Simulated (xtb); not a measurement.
C₄H₁₄Si₂: energy and gradient calculation

C₄H₁₄Si₂, multiplicity 3, SMILES C[SiH2]CCC[SiH3], computed with GFN1-xTB (xtb 6.7.1).

The geometry is that of the parent species in another charge or spin state. The geometry comes from this level: GFN2-xTB.

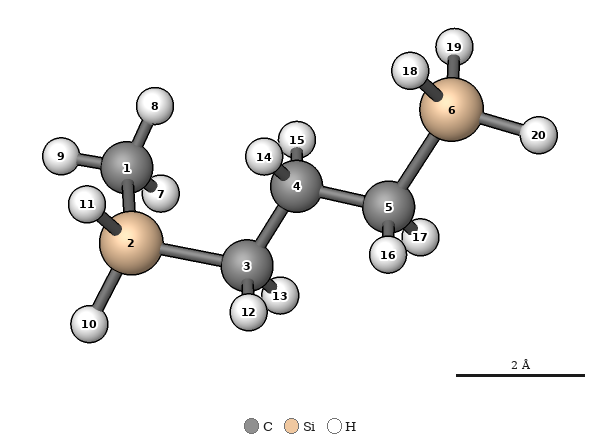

Fig. 1: The structure as given in the input (ball-and-stick view, seen at a tilt; atoms are numbered from 1 in the order of the input). Bond lengths as drawn: C–C 1.53 Å, C–H 1.09 Å, C–Si 1.90 Å and H–Si 1.46 to 1.47 Å.

Input (in.coord)
```
$coord angs
     1.4259800    -2.3196100    -1.4015100  C
     2.1834400    -0.6634600    -0.8641200  Si
     0.8205000     0.6547800    -0.6851400  C
    -0.2209100     0.3185000     0.3802300  C
    -1.2854500     1.4056000     0.5099300  C
    -2.5870800     1.0205300     1.8392700  Si
     0.8807400    -2.2237900    -2.3365400  H
     0.7350600    -2.7037400    -0.6562900  H
     2.1968400    -3.0699900    -1.5484600  H
     3.1492400    -0.2121700    -1.8759100  H
     2.8740100    -0.8322300     0.4222600  H
     1.2780400     1.6152400    -0.4375900  H
     0.3124700     0.7978900    -1.6419900  H
     0.2783000     0.1848600     1.3431900  H
    -0.7050300    -0.6282800     0.1296900  H
    -0.7948700     2.3553800     0.7373100  H
    -1.7738100     1.5394700    -0.4586600  H
    -1.9326500     0.8850100     3.1428100  H
    -3.2699700    -0.2334200     1.5100700  H
    -3.5648300     2.1094400     1.8914500  H
$end
```

Launch command:
```bash
xtb in.coord -u 2 --grad --gfn 1 --parallel 1 > out.txt
```

Log
```
* xtb version 6.7.1
   ID    Z sym.   atoms
    1    6 C      1, 3-5
    2   14 Si     2, 6
    3    1 H      7-20

           -------------------------------------------------
          |                Calculation Setup                |
           -------------------------------------------------

          program call               : xtb in.coord -u 2 --grad --gfn 1 --parallel 1
          coordinate file            : in.coord
          omp threads                :                     1

           -------------------------------------------------
          |                 G F N 1 - x T B                 |
           -------------------------------------------------

      * Hamiltonian:
        H0-scaling (s, p, d)           1.850000    2.250000    2.000000
        zeta-weighting                 0.000000
      * Dispersion:
        s8                             2.400000
        a1                             0.630000
        a2                             5.000000
        s9                             0.000000
      * Repulsion:
        kExp                           1.500000
        rExp                           1.000000
      * Coulomb:
        alpha                          2.000000
        third order                    atomic
        anisotropic                    false
      * Halogen bond correction:
        rad-scale                      1.300000
        damping                        0.440000

          ...................................................
          :                      SETUP                      :
          :.................................................:
          :  # basis functions                  64          :
          :  # atomic orbitals                  62          :
          :  # shells                           42          :
          :  # electrons                        38          :
          :  # halogen bonds                     0          :
          :  max. iterations                   250          :
          :  Hamiltonian                  GFN1-xTB          :
          :  restarted?                      false          :
          :  GBSA solvation                  false          :
          :  PC potential                    false          :
          :  electronic temp.          300.0000000     K    :
          :  accuracy                    1.0000000          :
          :  -> integral cutoff          0.2500000E+02      :
          :  -> integral neglect         0.1000000E-07      :
          :  -> SCF convergence          0.1000000E-05 Eh   :
          :  -> wf. convergence          0.2000000E-04 e    :
          :  Broyden damping             0.4000000          :
          :  net charge                          0          :
          :  unpaired electrons                  2          :
          ...................................................

 iter      E             dE          RMSdq      gap      omega  full diag
   1    -19.6316257 -0.196316E+02  0.703E+00    0.36       0.0  T
   2    -19.5561052  0.755204E-01  0.459E+00    0.12       1.0  T
   3    -19.3765616  0.179544E+00  0.334E+00    0.49       1.0  T
   4    -19.5464024 -0.169841E+00  0.204E+00    0.56       1.0  T
   5    -19.6745194 -0.128117E+00  0.913E-01    0.41       1.0  T
   6    -19.6321147  0.424047E-01  0.119E+00    0.12       1.0  T
   7    -19.7128790 -0.807643E-01  0.472E-01    0.28       1.0  T
   8    -19.7140298 -0.115071E-02  0.444E-01    0.27       1.0  T
   9    -19.7256442 -0.116145E-01  0.747E-02    0.20       1.0  T
  10    -19.7255419  0.102295E-03  0.705E-02    0.20       1.0  T
  11    -19.7252962  0.245681E-03  0.788E-02    0.19       1.0  T
  12    -19.7256902 -0.393925E-03  0.494E-03    0.20       4.5  T
  13    -19.7256856  0.456048E-05  0.902E-03    0.20       2.5  T
  14    -19.7256909 -0.524762E-05  0.691E-04    0.20      32.3  T
  15    -19.7256908  0.643268E-07  0.113E-03    0.20      19.7  T
  16    -19.7256909 -0.752802E-07  0.145E-04    0.20     154.1  T
  17    -19.7256909 -0.111883E-08  0.544E-05    0.20     410.8  T

   *** convergence criteria satisfied after 17 iterations ***

         #    Occupation            Energy/Eh            Energy/eV
      -------------------------------------------------------------
         1        2.0000           -0.6692311             -18.2107
       ...           ...                  ...                  ...
        14        2.0000           -0.4670127             -12.7081
        15        2.0000           -0.4619486             -12.5703
        16        2.0000           -0.4586265             -12.4799
        17        2.0000           -0.4565609             -12.4237
        18        1.9991           -0.4474301             -12.1752
        19        1.0009           -0.4341550             -11.8140
        20        0.9783           -0.1921444              -5.2285 (HOMO)
        21        0.0217           -0.1849048              -5.0315 (LUMO)
        22        0.0000           -0.1745275              -4.7491
        23                         -0.1709819              -4.6527
        24                         -0.1603696              -4.3639
        25                         -0.1469540              -3.9988
       ...                                ...                  ...
        62                          1.4200379              38.6412
      -------------------------------------------------------------
                  HL-Gap            0.0072396 Eh            0.1970 eV
             Fermi-level           -0.3146586 Eh           -8.5623 eV

 transition dipole moment (au) for excitation:          19          20
     X       Y       Z
   0.9612  -0.2149  -0.5560  total (au/Debye):    1.131   2.875
 dE (eV)             :    6.585
 oscillator strength :  0.29187E+00

 SCC (total)                   0 d,  0 h,  0 min,  0.047 sec
 SCC setup                      ...        0 min,  0.000 sec (  0.389%)
 Dispersion                     ...        0 min,  0.000 sec (  0.199%)
 classical contributions        ...        0 min,  0.000 sec (  0.088%)
 integral evaluation            ...        0 min,  0.008 sec ( 15.891%)
 iterations                     ...        0 min,  0.014 sec ( 29.671%)
 molecular gradient             ...        0 min,  0.017 sec ( 35.245%)
 printout                       ...        0 min,  0.009 sec ( 18.448%)

         :::::::::::::::::::::::::::::::::::::::::::::::::::::
         ::                     SUMMARY                     ::
         :::::::::::::::::::::::::::::::::::::::::::::::::::::
         :: total energy             -19.482737852981 Eh    ::
         :: gradient norm              0.102251070026 Eh/a0 ::
         :: HOMO-LUMO gap              0.196999454051 eV    ::
         ::.................................................::
         :: SCC energy               -19.725690870310 Eh    ::
         :: -> electrostatic           0.004478993989 Eh    ::
         :: repulsion energy           0.250984186088 Eh    ::
         :: dispersion energy         -0.008031168759 Eh    ::
         :: halogen bond corr.         0.000000000000 Eh    ::
         :: add. restraining           0.000000000000 Eh    ::
         :: total charge              -0.000000000000 e     ::
         :::::::::::::::::::::::::::::::::::::::::::::::::::::

           -------------------------------------------------
          |                Property Printout                |
           -------------------------------------------------

    * Orbital Energies and Occupations

         #    Occupation            Energy/Eh            Energy/eV
      -------------------------------------------------------------
         1        2.0000           -0.6692311             -18.2107
       ...           ...                  ...                  ...
         8        2.0000           -0.5314836             -14.4624
         9        2.0000           -0.5253133             -14.2945
        10        2.0000           -0.5192892             -14.1306
        11        2.0000           -0.5174170             -14.0796
        12        2.0000           -0.5086881             -13.8421
        13        2.0000           -0.4866307             -13.2419
        14        2.0000           -0.4670127             -12.7081
        15        2.0000           -0.4619486             -12.5703
        16        2.0000           -0.4586265             -12.4799
        17        2.0000           -0.4565609             -12.4237
        18        1.9991           -0.4474301             -12.1752
        19        1.0009           -0.4341550             -11.8140
        20        0.9783           -0.1921444              -5.2285 (HOMO)
        21        0.0217           -0.1849048              -5.0315 (LUMO)
        22        0.0000           -0.1745275              -4.7491
        23                         -0.1709819              -4.6527
        24                         -0.1603696              -4.3639
        25                         -0.1469540              -3.9988
        26                         -0.1199254              -3.2633
        27                         -0.1125977              -3.0639
        28                         -0.1093938              -2.9768
        29                         -0.0940062              -2.5580
        30                         -0.0884997              -2.4082
        31                         -0.0868606              -2.3636
       ...                                ...                  ...
        62                          1.4200379              38.6412
      -------------------------------------------------------------
                  HL-Gap            0.0072396 Eh            0.1970 eV
             Fermi-level           -0.3146586 Eh           -8.5623 eV

  Mulliken/CM5 charges         n(s)   n(p)   n(d)
     1C    -0.18198 -0.29509   1.009  3.173  0.000
     2Si    0.19376 -0.07688   1.267  1.863  0.676
     3C    -0.05308 -0.12518   1.089  2.965  0.000
     4C    -0.00743 -0.11125   1.032  2.975  0.000
     5C    -0.03906 -0.11111   1.099  2.940  0.000
     6Si    0.12241 -0.18185   1.260  1.974  0.643
     7H     0.05112  0.10584   0.949  0.000  0.000
     8H     0.05115  0.10601   0.949  0.000  0.000
     9H     0.04431  0.09905   0.956  0.000  0.000
    10H    -0.06213  0.02202   1.062  0.000  0.000
    11H    -0.06912  0.01518   1.069  0.000  0.000
    12H     0.01995  0.07849   0.980  0.000  0.000
    13H     0.03023  0.08870   0.970  0.000  0.000
    14H     0.02824  0.08611   0.972  0.000  0.000
    15H     0.02997  0.08806   0.970  0.000  0.000
    16H     0.02196  0.08034   0.978  0.000  0.000
    17H     0.02019  0.07853   0.980  0.000  0.000
    18H    -0.07080  0.01376   1.071  0.000  0.000
    19H    -0.07155  0.01293   1.072  0.000  0.000
    20H    -0.05816  0.02633   1.058  0.000  0.000

Wiberg/Mayer (AO) data.
largest (>0.10) Wiberg bond orders for each atom

 ---------------------------------------------------------------------------
     #   Z sym  total        # sym  WBO       # sym  WBO       # sym  WBO
 ---------------------------------------------------------------------------
     1   6 C    3.937 --     2 Si   1.025     7 H    0.940     8 H    0.938
                             9 H    0.932
     2  14 Si   4.129 --     1 C    1.025    11 H    0.926    10 H    0.915
                             3 C    0.766
     3   6 C    3.894 --     4 C    0.953    13 H    0.928    12 H    0.925
                             2 Si   0.766     5 C    0.150
     4   6 C    3.984 --    15 H    0.970    14 H    0.968     5 C    0.962
                             3 C    0.953
     5   6 C    3.854 --     4 C    0.962    17 H    0.926    16 H    0.924
                             6 Si   0.719     3 C    0.150
     6  14 Si   3.892 --    18 H    0.927    19 H    0.927    20 H    0.913
                             5 C    0.719
     7   1 H    0.996 --     1 C    0.940
     8   1 H    0.998 --     1 C    0.938
     9   1 H    1.008 --     1 C    0.932
    10   1 H    0.986 --     2 Si   0.915
    11   1 H    0.988 --     2 Si   0.926
    12   1 H    1.090 --     3 C    0.925
    13   1 H    1.055 --     3 C    0.928
    14   1 H    1.023 --     4 C    0.968
    15   1 H    1.013 --     4 C    0.970
    16   1 H    1.077 --     5 C    0.924
    17   1 H    1.080 --     5 C    0.926
    18   1 H    0.985 --     6 Si   0.927
    19   1 H    0.985 --     6 Si   0.927
    20   1 H    0.982 --     6 Si   0.913
 ---------------------------------------------------------------------------

Topologies differ in total number of bonds
Writing topology from bond orders to xtbtopo.mol

 dipole moment from electron density (au)
     X       Y       Z
   0.3495   0.1944  -1.0854  total (Debye):    2.940

           -------------------------------------------------
          | TOTAL ENERGY              -19.482737852981 Eh   |
          | GRADIENT NORM               0.102251070026 Eh/α |
          | HOMO-LUMO GAP               0.196999454051 eV   |
           -------------------------------------------------

------------------------------------------------------------------------
------------------------------------------------------------------------
 total:
 *  cpu-time:     0 d,  0 h,  0 min,  0.060 sec
 * ratio c/w:     1.000 speedup
 SCF:
 *  cpu-time:     0 d,  0 h,  0 min,  0.047 sec
 * ratio c/w:     1.000 speedup
```

Results in brief

| quantity | value |
| --- | --- |
| outcome | converged |
| electrons treated | 38 |
| total energy | −19.482738 hartree |
| dispersion energy | −0.008031 hartree |
| basis functions | 64 |
| largest force | 2.850 eV/Å |
| dipole moment | 2.94 D |
| hardware | 1 thread of Intel Xeon @ 2.50GHz (Skylake/Cascade Lake), 128 GiB of memory available, shared host |
| peak memory | 0.071 GiB |
